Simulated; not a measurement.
# Phonon dispersion of SrLiH₃

SrLiH₃, cubic, space group Pm3̄m (No. 221), a = 4.592 Å. The phonons were computed with PBEsol by density-functional perturbation theory on 4 × 4 × 4 wavevectors (a plane-wave cutoff of 420 eV and 8 × 8 × 8 k-points), at the computed lattice constants.

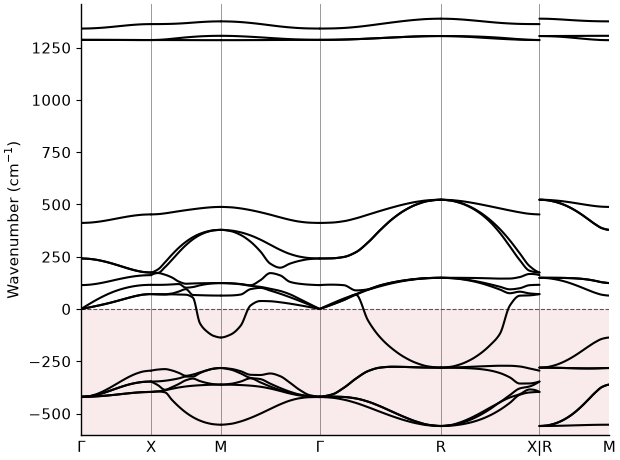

Imaginary frequencies are drawn below zero, as usual. Six branches dip below zero; the softest mode has 560i cm⁻¹, at R. A static lattice of this kind isn't a minimum of the energy with PBEsol: displacing the atoms along the softest mode lowers it. In it H has 100 % of the kinetic energy. Interpolated over the whole Brillouin zone, roughly 37 % of the modes are imaginary. Whether the structure survives at higher temperature isn't settled by this: that takes anharmonic calculations.

This is a hypothetical crystal: its structure was drawn up for calculations, not measured.

The run (DFPT phonons, PBEsol, SrLiH3, 5 atoms, k-mesh 8×8×8, cutoff 420 eV, q-mesh 4×4×4) took 2 min on 8 threads of Arm Neoverse V2, shared host.
